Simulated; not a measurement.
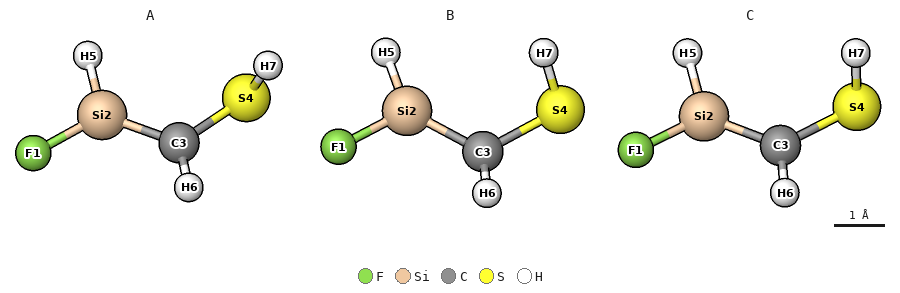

3 geometries from one relaxation of CH$_{3}$FSSi, in shuffled order. Style: ball-and-stick. Shown at a tilt.

The run was meant to prepare an end point of a later path (torsion) calculation, from a guessed geometry; whether the relaxed structure still is that end point isn't judged here.

Computed with an electronic-structure code, RKS PBE0-D4/def2-SVP. (no spin polarisation; force threshold 0.015 eV/Å; at most 40 steps)

Put them in the order of the run, from the start to the converged end.

B, C, A. They are steps 0, 2, 10, at +0.353 eV, +0.094 eV relative to the last. Over 8 accepted moves (10 points after the start) the energy falls by 0.353 eV. The largest force component goes from 2.4 to 0.0088 eV/Å. The line search rejected the trial steps at points 6, 8 of the run, counted from 0. The atom that moves furthest after the best rigid fit is H7 (0.60 Å). Largest moves by element: H 0.60 Å, S 0.46 Å, C 0.24 Å, F 0.18 Å, Si 0.13 Å. Among the contacts that change: Si2–C3 1.758 → 1.703 Å, Si2–H5 1.439 → 1.474 Å, C3–S4 1.794 → 1.768 Å, S4–H7 1.338 → 1.358 Å. Among the angles between lasting bonds that change: C3–Si2–H5 136.4° → 125.9°, S4–C3–H6 113.3° → 119.7°, F1–Si2–H5 104.0° → 109.5°. Among other motions, groups turn about C3–S4 by about 50°. The run took 36 s on 1 thread of Arm Neoverse V2, with other jobs on the host, peak memory 0.15 GiB.
